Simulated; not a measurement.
# TaAgS3: one candidate of a structure search

Aim: relax a trial structure of TaAgS3 and see where it ends.

Computed with an electronic-structure code (DFT PBE, scalar-relativistic, plane waves, PAW, unless a step's input says otherwise).

**1. The starting structure**

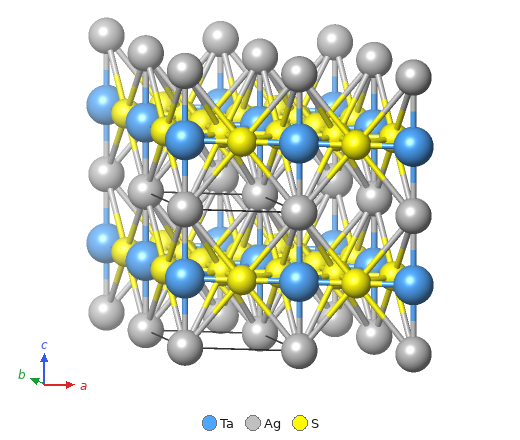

Start, viewed slightly off an axis; tantalum blue, silver light grey, sulfur yellow. 2×2×2 cells are drawn. Atoms on the faces are drawn again on the opposite ones.

Structure file:

```xyz
5
Lattice="3.8157 0.0000 0.0000 -1.9079 3.3045 0.0000 0.0000 0.0000 4.6087" Properties=species:S:1:pos:R:3 pbc="T T T"
Ta    0.0000    0.0000    2.3043
Ag    0.0000    0.0000    0.0000
S     1.9079    0.0000    2.3043
S    -0.9539    1.6523    2.3043
S     0.9539    1.6523    2.3043
```

A structure generator made this guess: random cell by space group and Wyckoff sites (P6/mmm, No. 191). Lengths come from tabulated atomic sizes and are only a guess.

**2. The guess as it stands, on a coarse mesh**

The input, input.yaml:

```yaml
crystal:
  lattice:
    - [3.81572694, 0.0, 0.0]
    - [-1.90786347, 3.30451647, 0.0]
    - [0.0, 0.0, 4.60868221]
  atoms:
    - { symbol: Ta, position: [0.0, 0.0, 0.5] }
    - { symbol: Ag, position: [0.0, 0.0, 0.0] }
    - { symbol: S, position: [0.5, 0.0, 0.5] }
    - { symbol: S, position: [0.0, 0.5, 0.5] }
    - { symbol: S, position: [0.5, 0.5, 0.5] }
basis:
  ecutwfc: 420
kpoints:
  mp_grid: { grid: [6, 6, 4] }
hamiltonian:
  xc: pbe
scf:
  occupations: { method: gaussian, width: 0.1 }
  lower_state_search: "off"
output:
  forces: true
  stress: true
  eigenvalues: true
```

Started as:

```
$ dft run input.yaml --threads 1 --pin off --max-ram 2048MiB --backend cpu --events-out ev --progress --plain --runs-dir out
```

Standard output, cut to the lines that bear on the results:

```text
Warning: RAYON_NUM_THREADS=1 ignored (pool sized by the plan → 1); use --threads N
[...]
Pseudopotentials: kind: paw
Pseudopotential: Ta, paw, valence charge 13, recommended cutoff 420 eV (normal), Ta.paw
Pseudopotential: Ag, paw, valence charge 19, recommended cutoff 420 eV (normal), Ag.paw
Pseudopotential: S, paw, valence charge 6, recommended cutoff 420 eV (normal), S.paw
Functional definition: PBE
[...]
Crystal: 5 atoms, lattice volume = 58.111 Å³
Basis set: ecut = 420 eV, 1131 PW (Γ), exchange–correlation on 54×54×64 points (8 copies of the dense FFT grid, shifted against one another)
Bands: 30, of which v1, the nominal top of the filled ones, is band 25 counted from 1 (24 counted from 0)
Symmetry: 24 space group operations
[...]
SCF converged after 9 iterations
Free energy (F): -20194.162657 eV
[...]
E sigma→0 (E₀):  -20194.157365 eV
Entropy (-TS):   -0.010584 eV (-2.117 meV/atom)
Fermi energy:    20.847759 eV
[...]
--- Forces (eV/Å), atoms counted from 1 ---
  atom   1  Ta    -0.00000000    -0.00000000     0.00000000
  atom   2  Ag     0.00000000     0.00000000     0.00000000
  atom   3  S      0.00000000     0.00000000     0.00000000
  atom   4  S      0.00000000     0.00000000     0.00000000
  atom   5  S     -0.00000000     0.00000000     0.00000000
[...]
--- Stress (GPa, compression-positive) ---
      364.696022      -0.000000       0.000000
        0.000000     364.696022       0.000000
        0.000000       0.000000      91.413949
  P = ⅓ Tr σ = 273.6020 GPa (2736.020 kbar)
--- Band table (eV; the first three rows and the last of 21) ---
[...]
```

It took 2.8 s on 1 thread of Arm Neoverse V1, shared host; peak memory 0.34 GiB.

The probe gives pressure 273.6 GPa, largest force 0.00 eV/Å, gap on this mesh none (metal). A guess like this is first relaxed loosely on the coarse mesh.

**3. Spin check on a coarse mesh**

Edit input.yaml of step 2 so:

```diff
@@ -6,4 +6,4 @@
   atoms:
-    - { symbol: Ta, position: [0.0, 0.0, 0.5] }
-    - { symbol: Ag, position: [0.0, 0.0, 0.0] }
+    - { symbol: Ta, position: [0.0, 0.0, 0.5], spin: 1.0 }
+    - { symbol: Ag, position: [0.0, 0.0, 0.0], spin: 1.0 }
     - { symbol: S, position: [0.5, 0.0, 0.5] }
@@ -24 +24,4 @@
   eigenvalues: true
+  populations: true
+magnetization:
+  spin_polarized: true
```

Started as:

```
$ dft run input.yaml --threads 1 --pin off --max-ram 2048MiB --backend cpu --events-out ev --progress --plain --runs-dir out
```

Standard output, cut to the lines that bear on the results:

```text
[...]
SCF converged after 15 iterations
Magnetization: -0.0000 μB (25.0000 up, 25.0000 down)
Absolute magnetization: 0.0000 μB (∫|ρ↑−ρ↓|, with the PAW one-centre terms)
Spin contamination: 0.0000 ħ² per cell (⟨S²⟩ above its minimum at these occupations)
[...]
        0.000000     364.696611       0.000000
        0.000000       0.000000      91.414397
  P = ⅓ Tr σ = 273.6025 GPa (2736.025 kbar)
--- Band table (eV; the first three rows and the last of 42) ---
[...]
--- Löwdin populations: 5 sites ---
  site symbol       q [e]    m [muB]
     0     Ta     14.1874     0.0000
     1     Ag     18.6947    -0.0000
     2      S      5.2600    -0.0000
     3      S      5.2600    -0.0000
     4      S      5.2600    -0.0000
  spilling = 0.026758 (of n_electrons = 50.000000)
```

It took 8.8 s on 1 thread of Arm Neoverse V1, shared host; peak memory 0.37 GiB.

Per atom:

| atom | Löwdin electrons |
| --- | --- |
| Ta1 | 14.19 |
| Ag2 | 18.69 |
| S3 | 5.26 |
| S4 | 5.26 |
| S5 | 5.26 |

The Löwdin counts miss 1.34 of the 50 electrons, which the atomic orbitals do not span, so they are no charges.

The same cell is solved with trial moments on Ag and Ta. The largest site moment that stays is 0.00 μB and the cell's total 0.00 μB. The workflow keeps spin only above 0.25 μB on a site, so the next run goes without spin.

(Continued in part 2 of 3.)
